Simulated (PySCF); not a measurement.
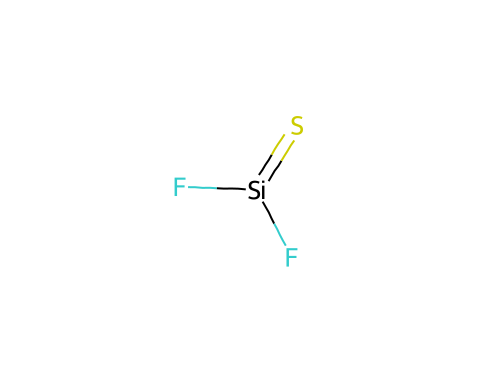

Computed geometry: PBE0/def2-TZVP optimisation. Properties computed with RKS-based PBE0, Si def2-TZVP, S def2-TZVP, F def2-TZVP; non-relativistic; density fitting (PySCF 2.14.0).

What does the calculation give?

The species is SiSF2 (`F[Si](F)=S`).
- dipole moment: 1.14 D
- HOMO energy (Kohn–Sham orbital): −8.04 eV
- LUMO energy (Kohn–Sham orbital): −1.67 eV
- HOMO–LUMO gap: 6.37 eV
- mean static polarisability: 39.1 bohr³

Run time: the PySCF run behind this (4 atoms in its input) took 37 s (wall time) on 4 threads (processor not recorded).
